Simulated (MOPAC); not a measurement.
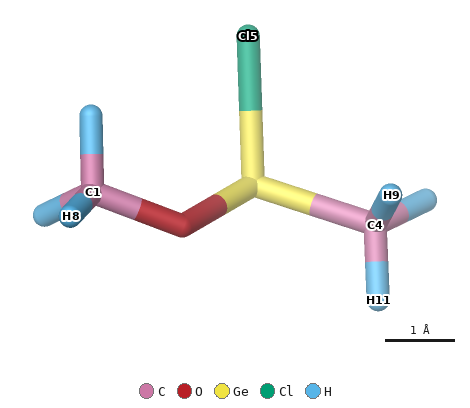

The input geometry (stick view, seen at a tilt; atoms are numbered from 1 in the order of the input). Sticks mark near contacts. Bond lengths as drawn: Cl–Ge 2.17 Å, C–Ge 1.94 Å, C–H 1.07 to 1.11 Å, C–O 1.42 Å and Ge–O 1.79 Å.

# Geometry relaxation of C2H6ClGeO (part 1 of 4)

The run: geometry relaxation of C2H6ClGeO, multiplicity 2, SMILES C[O][Ge]([CH3])[Cl]. Method and program: PM7, unrestricted, dispersion built in (MOPAC 23.2.5).

The atoms were displaced at random from an optimised geometry.

Input (mol.mop):
```
BONDS GNORM=0.05 CYCLES=300 DOUBLET DISP PRECISE PM7 AUX(PRECISION=9) THREADS=1
C2H6ClGeO, PM7

C     -1.394797     1.613332    -0.009313
O     -0.907047     0.293257    -0.187906
Ge     0.813933    -0.060116    -0.553528
C      0.986572    -1.944470    -0.122846
Cl     2.016325     1.092411     0.841934
H     -1.425190     2.163973    -0.955585
H     -0.751512     2.197133     0.680102
H     -2.385419     1.553094     0.402771
H      0.703007    -2.081065     0.932974
H      2.019487    -2.268471    -0.260552
H      0.319042    -2.549959    -0.752878
```

Machine: 1 thread of Arm Neoverse V1, 24 GiB of memory available, shared host.

Launched with:
```bash
mopac mol.mop
```

What the program printed:
```
MOPAC v23.2.5
PM7 CALCULATION RESULTS

 *  PM7        - The PM7 Hamiltonian to be used
 *  DOUBLET    - SPIN STATE DEFINED AS A DOUBLET
 *  PRECISE    - TIGHTER CRITERIA TO BE USED
 *  THREADS=1  - MULTI-THREADING NOT USED
 *  CYCLES=    - DO A MAXIMUM OF 300 STEPS
 *  GNORM      - EXIT WHEN GRADIENT NORM DROPS BELOW 0.050
 *  AUX        - OUTPUT AUXILIARY INFORMATION
 *  DISP       - PRINT DISPERSION AND HYDROGEN BOND ENERGIES
 *  BONDS      - FINAL BOND-ORDER MATRIX TO BE PRINTED
BONDS GNORM=0.05 CYCLES=300 DOUBLET DISP PRECISE PM7 AUX(PRECISION=9) THREADS=1
 C2H6ClGeO, PM7

   ATOM   CHEMICAL          X               Y               Z
  NUMBER   SYMBOL      (ANGSTROMS)     (ANGSTROMS)     (ANGSTROMS)

     1       C         -1.39479700  *   1.61333200  *  -0.00931300  *
     2       O         -0.90704700  *   0.29325700  *  -0.18790600  *
     3      Ge          0.81393300  *  -0.06011600  *  -0.55352800  *
     4       C          0.98657200  *  -1.94447000  *  -0.12284600  *
     5      Cl          2.01632500  *   1.09241100  *   0.84193400  *
     6       H         -1.42519000  *   2.16397300  *  -0.95558500  *
     7       H         -0.75151200  *   2.19713300  *   0.68010200  *
     8       H         -2.38541900  *   1.55309400  *   0.40277100  *
     9       H          0.70300700  *  -2.08106500  *   0.93297400  *
    10       H          2.01948700  *  -2.26847100  *  -0.26055200  *
    11       H          0.31904200  *  -2.54995900  *  -0.75287800  *

          CARTESIAN COORDINATES

    NO.       ATOM           X           Y           Z

     1         C         -1.3948      1.6133     -0.0093
     2         O         -0.9070      0.2933     -0.1879
     3        Ge          0.8139     -0.0601     -0.5535
     4         C          0.9866     -1.9445     -0.1228
     5        Cl          2.0163      1.0924      0.8419
     6         H         -1.4252      2.1640     -0.9556
     7         H         -0.7515      2.1971      0.6801
     8         H         -2.3854      1.5531      0.4028
     9         H          0.7030     -2.0811      0.9330
    10         H          2.0195     -2.2685     -0.2606
    11         H          0.3190     -2.5500     -0.7529

           Empirical Formula: C2 H6 O Ge Cl  =    11 atoms

      MOLECULAR POINT GROUP   :   C1

 DOUBLET STATE CALCULATION

          UHF CALCULATION, NO. OF ALPHA ELECTRONS =   16
                           NO. OF BETA  ELECTRONS =   15

          Geometry optimization using EF

          DIAGONAL MATRIX USED AS START HESSIAN
```

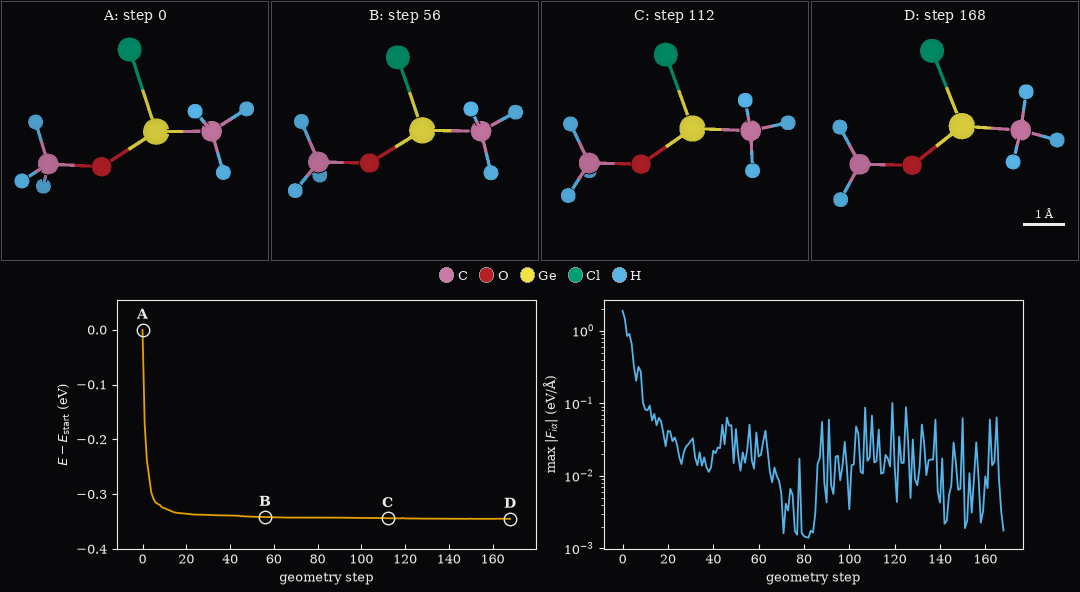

Frames of the relaxation (ball-and-stick view, seen at a tilt) above the curves, on which the letters mark them (steps are counted from 0).

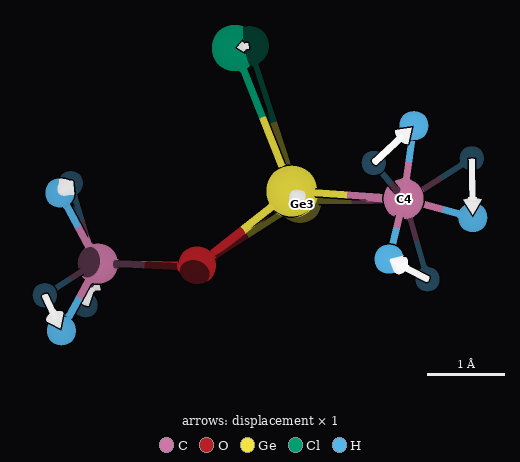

Start (faint) and end (solid) with the displacements as white arrows, at true length (ball-and-stick view, seen at a tilt). The two geometries are laid on each other by the best rigid fit. The largest moves after the best rigid fit, 0.80 Å, are those of H9 and H10. By element the largest moves are H 0.80 Å, Ge 0.31 Å, Cl 0.19 Å, O 0.07 Å, C 0.07 Å. Among the contacts that change: O2–Ge3 1.795 → 1.641 Å, Ge3–C4 1.941 → 1.849 Å, Ge3–Cl5 2.173 → 2.113 Å, C1–O2 1.419 → 1.387 Å. Among the angles that change: C4–Ge3–Cl5 108.9° → 120.7°, O2–Ge3–C4 103.4° → 113.1°, C1–O2–Ge3 122.6° → 126.8°. After 168 geometry steps the energy has fallen by 0.345 eV. The largest force component goes from 1.9 to 0.0018 eV/Å. (Atoms are counted from 1 in the order of the input.)

```
 CYCLE:     1 TIME:   0.023 TIME LEFT:  2.00D  GRAD.:    74.728 HEAT: -63.98287
 CYCLE:     2 TIME:   0.004 TIME LEFT:  2.00D  GRAD.:    67.751 HEAT: -67.96896
 CYCLE:     3 TIME:   0.012 TIME LEFT:  2.00D  GRAD.:    47.641 HEAT: -69.47727
 CYCLE:     4 TIME:   0.004 TIME LEFT:  2.00D  GRAD.:    44.782 HEAT: -70.16193
 CYCLE:     5 TIME:   0.012 TIME LEFT:  2.00D  GRAD.:    26.043 HEAT: -70.82762
 CYCLE:     6 TIME:   0.004 TIME LEFT:  2.00D  GRAD.:    15.229 HEAT: -71.09226
 CYCLE:     7 TIME:   0.004 TIME LEFT:  2.00D  GRAD.:    12.120 HEAT: -71.25712
 CYCLE:     8 TIME:   0.008 TIME LEFT:  2.00D  GRAD.:    14.713 HEAT: -71.31191
 CYCLE:     9 TIME:   0.004 TIME LEFT:  2.00D  GRAD.:    13.734 HEAT: -71.36321
 CYCLE:    10 TIME:   0.004 TIME LEFT:  2.00D  GRAD.:     4.658 HEAT: -71.46011
[... 149 lines of further cycles ...]
 CYCLE:   160 TIME:   0.004 TIME LEFT:  2.00D  GRAD.:     0.139 HEAT: -71.93863
 CYCLE:   161 TIME:   0.004 TIME LEFT:  2.00D  GRAD.:     0.371 HEAT: -71.93870
 CYCLE:   162 TIME:   0.008 TIME LEFT:  2.00D  GRAD.:     0.265 HEAT: -71.93896
 CYCLE:   163 TIME:   0.004 TIME LEFT:  2.00D  GRAD.:     2.742 HEAT: -71.93388
 CYCLE:   164 TIME:   0.004 TIME LEFT:  2.00D  GRAD.:     0.661 HEAT: -71.93726
 CYCLE:   165 TIME:   0.008 TIME LEFT:  2.00D  GRAD.:     0.690 HEAT: -71.93846
 CYCLE:   166 TIME:   0.012 TIME LEFT:  2.00D  GRAD.:     3.035 HEAT: -71.93174
 CYCLE:   167 TIME:   0.004 TIME LEFT:  2.00D  GRAD.:     0.461 HEAT: -71.93892
 CYCLE:   168 TIME:   0.004 TIME LEFT:  2.00D  GRAD.:     0.159 HEAT: -71.93900
 CYCLE:   169 TIME:   0.004 TIME LEFT:  2.00D  GRAD.:     0.080 HEAT: -71.93908

 HEAT OF FORMATION IS ESSENTIALLY STATIONARY

 -------------------------------------------------------------------------------
 BONDS GNORM=0.05 CYCLES=300 DOUBLET DISP PRECISE PM7 AUX(PRECISION=9) THREADS=1
 C2H6ClGeO, PM7

     GEOMETRY OPTIMISED USING EIGENVECTOR FOLLOWING (EF).
     SCF FIELD WAS ACHIEVED

                              PM7 CALCULATION

          FINAL HEAT OF FORMATION =        -71.93908 KCAL/MOL =    -300.99311 KJ/MOL

          TOTAL ENERGY            =     -22547.53558 KCAL/MOL = ELECTRONIC ENERGY + CORE-CORE REPULSION
          ENERGY OF ATOMS         =      22476.24668 KCAL/MOL
                              SUM =        -71.28890 KCAL/MOL
          DISPERSION ENERGY       =         -0.65018 KCAL/MOL
                              SUM =        -71.93908 KCAL/MOL = FINAL HEAT OF FORMATION

          TOTAL ENERGY            =       -977.75368 EV
          ELECTRONIC ENERGY       =      -3033.33292 EV
          CORE-CORE REPULSION     =       2055.57924 EV
          COSMO AREA              =        137.91 SQUARE ANGSTROMS
          COSMO VOLUME            =        130.29 CUBIC ANGSTROMS

          GRADIENT NORM           =          0.08031          =       0.02421 PER ATOM
          IONIZATION POTENTIAL    =          8.181949 EV
          ALPHA SOMO LUMO (EV)    =         -8.182 -1.384
          BETA  SOMO LUMO (EV)    =        -10.718 -1.758
          NO. OF ALPHA ELECTRONS  =         16
          NO. OF BETA  ELECTRONS  =         15
          MOLECULAR WEIGHT        =        154.1118         POINT GROUP:  C1

          MOLECULAR DIMENSIONS (Angstroms)

            Atom       Atom       Distance
            H    10    H     8     5.58540
            H    11   Cl     5     4.04844
            H     9    H     6     2.55180

          SCF CALCULATIONS        =        183

          WALL-CLOCK TIME         =      0.945 SECONDS
          COMPUTATION TIME        =      0.926 SECONDS

   ATOM   CHEMICAL          X               Y               Z
  NUMBER   SYMBOL      (ANGSTROMS)     (ANGSTROMS)     (ANGSTROMS)

     1       C         -1.30822565  *   1.61623433  *  -0.08083971  *
     2       O         -0.82224638  *   0.32838230  *  -0.25023355  *
     3      Ge          0.75203882  *  -0.12571378  *  -0.33786914  *
     4       C          0.98669800  *  -1.95536830  *  -0.20417252  *
     5      Cl          1.95834456  *   1.20050465  *   0.77994355  *
     6       H         -0.89174977  *   2.28579309  *  -0.84574106  *
     7       H         -1.06334856  *   1.97226917  *   0.92972608  *
     8       H         -2.39800114  *   1.51436431  *  -0.20425692  *
     9       H          1.51184742  *  -2.19195423  *   0.72915705  *
    10       H          1.55886966  *  -2.33402767  *  -1.05851338  *
    11       H         -0.00621282  *  -2.42847533  *  -0.19008830  *

                             CARTESIAN COORDINATES

   1    C       -1.308225651     1.616234327    -0.080839707
   2    O       -0.822246382     0.328382303    -0.250233551
   3   Ge        0.752038822    -0.125713782    -0.337869135
   4    C        0.986698001    -1.955368299    -0.204172518
   5   Cl        1.958344562     1.200504651     0.779943552
   6    H       -0.891749766     2.285793086    -0.845741062
   7    H       -1.063348559     1.972269167     0.929726082
   8    H       -2.398001140     1.514364313    -0.204256916
   9    H        1.511847420    -2.191954226     0.729157050
  10    H        1.558869664    -2.334027673    -1.058513382
  11    H       -0.006212820    -2.428475327    -0.190088302

           Empirical Formula: C2 H6 O Ge Cl  =    11 atoms

      MOLECULAR POINT GROUP   :   C1

          ALPHA EIGENVALUES
 -29.54902 -25.43963 -24.85292 -23.83619 -18.13656 -15.76125 -15.69587 -14.74400
 -14.63234 -14.03294 -12.02174 -11.84499 -11.33439 -11.00880 -10.85971  -8.18195
  -1.38400  -0.44124   0.87593   4.09387   5.17439   5.19901   5.63941   5.65560
   6.18429   6.26540  71.16875  71.20717  71.29314  71.47525  71.49137

           BETA EIGENVALUES
 -29.13349 -25.39537 -24.73148 -23.70722 -17.88440 -15.63011 -15.38511 -14.66144
 -14.47069 -13.95215 -11.90374 -11.39080 -11.15282 -10.79595 -10.71827  -1.75804
  -1.10935  -0.06306   0.88260   4.16431   5.19141   5.21692   5.64790   5.66333
   6.19111   6.27455  71.16592  71.22663  71.29225  71.50358  71.52189

              NET ATOMIC CHARGES AND DIPOLE CONTRIBUTIONS

  ATOM NO.   TYPE          CHARGE      No. of ELECS.   s-Pop       p-Pop       d-Pop
    1          C          -0.096044        4.0960     1.07543     3.02062
    2          O          -0.574089        6.5741     1.74169     4.83240
    3         Ge           0.452135        3.5479     1.14149     2.40638
    4          C          -0.489636        4.4896     1.03964     3.44999
    5         Cl          -0.246123        7.2461     1.99256     5.24844     0.00513
    6          H           0.125910        0.8741     0.87409
    7          H           0.127528        0.8725     0.87247
    8          H           0.137270        0.8627     0.86273
    9          H           0.185931        0.8141     0.81407
   10          H           0.184198        0.8158     0.81580
   11          H           0.192920        0.8071     0.80708
 DIPOLE           X         Y         Z       TOTAL
 POINT-CHG.    -0.180    -1.429    -0.986     1.745
 HYBRID        -0.442     0.016     0.486     0.657
 SUM           -0.622    -1.413    -0.501     1.623

          ATOMIC ORBITAL ELECTRON POPULATIONS

     Atom    s        px        py        pz      x^2-y^2     xz        z^2       yz        xy
    1  C   1.07543   1.07859   0.81380   1.12822
    2  O   1.74169   1.55504   1.41140   1.86596
    3 Ge   1.14149   0.56037   0.84722   0.99879
    4  C   1.03964   1.19825   1.05941   1.19233
    5 Cl   1.99256   1.75577   1.71584   1.77683   0.00073   0.00124   0.00029   0.00121   0.00166
    6  H   0.87409
    7  H   0.87247
    8  H   0.86273
    9  H   0.81407
   10  H   0.81580
   11  H   0.80708

                    (SZ)    =    0.500000
                    (S**2)  =    0.752447

          ATOMIC ORBITAL SPIN POPULATIONS

    Atom   Total    s     px     py     pz   x^2-y^2  xz     z^2    yz     xy
         Atomic
    1  C -0.0103 -0.001 -0.001 -0.008 -0.001
    2  O  0.1338  0.006  0.025  0.020  0.082
    3 Ge  0.8104  0.078  0.044  0.087  0.601
    4  C  0.0203 -0.000 -0.001  0.013  0.008
    5 Cl  0.0277  0.001 -0.009 -0.015  0.050 -0.000  0.000  0.000  0.000  0.000
    6  H  0.0030  0.003
    7  H  0.0013  0.001
    8  H  0.0003  0.000
    9  H  0.0086  0.009
   10  H  0.0023  0.002
   11  H  0.0026  0.003

          BONDING CONTRIBUTION OF EACH ALPHA M.O.

  0.6593  0.8283  0.2352  0.8427  0.7347  0.6146  0.7885  0.8532  0.9171  0.9070
  0.7765  0.4344  0.2302  0.2905  0.3533  0.1199 -0.9381 -0.8500 -1.0247 -0.9161
 -0.9717 -0.9660 -0.9913 -0.9923 -0.9842 -0.9419 -0.0015 -0.0002 -0.0063 -0.0002
 -0.0012

          BONDING CONTRIBUTION OF EACH BETA  M.O.

  0.6950  0.8643  0.2103  0.8293  0.8176  0.8044  0.8130  0.8914  0.9638  0.9100
  0.8014  0.4412  0.3086  0.4020  0.3735 -0.5840 -0.9410 -0.8377 -1.0078 -0.9258
 -0.9597 -0.9614 -0.9886 -0.9913 -0.9831 -0.9364 -0.0014 -0.0003 -0.0057 -0.0002
 -0.0012

            (VALENCIES)   BOND ORDERS

     1  C     (3.858)     6  H 0.971     7  H 0.971     8  H 0.965     2  O 0.913     3 Ge 0.017     4  C 0.017

     2  O     (2.055)     1  C 0.913     3 Ge 0.892     5 Cl 0.088     4  C 0.019

     3 Ge     (3.631)     4  C 0.987     5 Cl 0.893     2  O 0.892     1  C 0.017     8  H 0.013    11  H 0.012

     4  C     (3.906)     3 Ge 0.987    10  H 0.947     9  H 0.945    11  H 0.940     5 Cl 0.025     2  O 0.019
                          1  C 0.017

     5 Cl     (1.069)     3 Ge 0.893     2  O 0.088     4  C 0.025

     6  H     (0.984)     1  C 0.971

     7  H     (0.984)     1  C 0.971

     8  H     (0.981)     1  C 0.965     3 Ge 0.013

     9  H     (0.965)     4  C 0.945

    10  H     (0.966)     4  C 0.947

    11  H     (0.963)     4  C 0.940     3 Ge 0.012

 *                    *
 * JOB ENDED NORMALLY *
 *                    *

 TOTAL JOB TIME:             0.95 SECONDS

 == MOPAC DONE ==
```

Trajectory as extended XYZ (Å, eV, eV/Å), 70 of the 169 frames kept, from step=0 to step=168:
```
11
Properties=species:S:1:pos:R:3:forces:R:3 step=0 energy=-2.77456
C    -1.3948    1.6133   -0.0093    1.2273  -0.4012  -0.1448
O    -0.9070    0.2933   -0.1879    1.3427   1.0387  -0.2619
Ge    0.8139   -0.0601   -0.5535   -1.8801  -0.3402   1.0700
C     0.9866   -1.9445   -0.1228   -0.0732   0.2192  -0.1326
Cl    2.0163    1.0924    0.8419   -0.2123  -0.1077  -0.2713
H    -1.4252    2.1640   -0.9556    0.0336  -0.2852  -0.2154
H    -0.7515    2.1971    0.6801   -0.0384  -0.3510  -0.0378
H    -2.3854    1.5531    0.4028   -0.4474  -0.4259   0.1845
H     0.7030   -2.0811    0.9330   -0.0195   0.2328  -0.1778
H     2.0195   -2.2685   -0.2606   -0.0009   0.1387  -0.0585
H     0.3190   -2.5500   -0.7529    0.0683   0.2820   0.0456
11
Properties=species:S:1:pos:R:3:forces:R:3 step=2 energy=-3.01282
C    -1.3589    1.6086   -0.0134   -0.3473  -0.6124  -0.5229
O    -0.8322    0.3240   -0.2589   -0.4682   0.8450   0.3493
Ge    0.7558   -0.0812   -0.4563    0.0258  -0.1860   0.0330
C     1.0006   -1.9129   -0.1547   -0.3068  -0.2455  -0.6885
Cl    2.0174    1.0974    0.7985   -0.0771   0.0479  -0.0656
H    -1.4241    2.1338   -0.9807    0.0233  -0.0821   0.0332
H    -0.7522    2.1623    0.6774    0.3994   0.1852   0.3839
H    -2.3912    1.5020    0.4144    0.6032  -0.3858  -0.2581
H     0.7098   -2.0663    0.8657   -0.1333  -0.1677   0.7201
H     2.0285   -2.2519   -0.3013    0.0374   0.2153  -0.0838
H     0.3249   -2.5311   -0.7895    0.2436   0.3859   0.0994
11
Properties=species:S:1:pos:R:3:forces:R:3 step=5 energy=-3.08285
C    -1.3536    1.6096   -0.0294   -0.1916  -0.1061   0.0288
O    -0.8266    0.3452   -0.2361    0.0605  -0.0434   0.0074
Ge    0.7539   -0.0871   -0.4434   -0.0998  -0.1696  -0.0306
C     0.9915   -1.9257   -0.1641    0.0292   0.3230   0.0291
Cl    2.0116    1.1010    0.7898    0.0089   0.0960   0.0055
H    -1.4200    2.1297   -0.9922    0.0638   0.0372  -0.0536
H    -0.7473    2.1598    0.6921    0.0800   0.1588   0.0826
H    -2.3726    1.4502    0.3801    0.2028  -0.1120  -0.0764
H     0.7132   -2.0785    0.8817   -0.0129  -0.1899   0.1763
H     2.0305   -2.2246   -0.3294   -0.0038   0.0769  -0.0174
H     0.3330   -2.5027   -0.8069   -0.1372  -0.0711  -0.1517
11
Properties=species:S:1:pos:R:3:forces:R:3 step=7 energy=-3.09238
C    -1.3515    1.6090   -0.0346    0.0751   0.0933   0.3183
O    -0.8174    0.3508   -0.2307    0.0187  -0.1366  -0.0461
Ge    0.7483   -0.0966   -0.4394    0.0797   0.1091   0.0404
C     0.9869   -1.9126   -0.1593   -0.0170  -0.1704  -0.2676
Cl    2.0116    1.1049    0.7873   -0.0302   0.0534  -0.0496
H    -1.4137    2.1304   -0.9921    0.0617   0.0803  -0.1350
H    -0.7444    2.1716    0.7014   -0.1409  -0.0350  -0.1589
H    -2.3616    1.4225    0.3643   -0.0057  -0.0112   0.0216
H     0.7154   -2.1002    0.8825   -0.0270  -0.1397   0.1374
H     2.0291   -2.2056   -0.3411   -0.0519   0.0683   0.0357
H     0.3311   -2.4926   -0.8289    0.0376   0.0886   0.1037
```
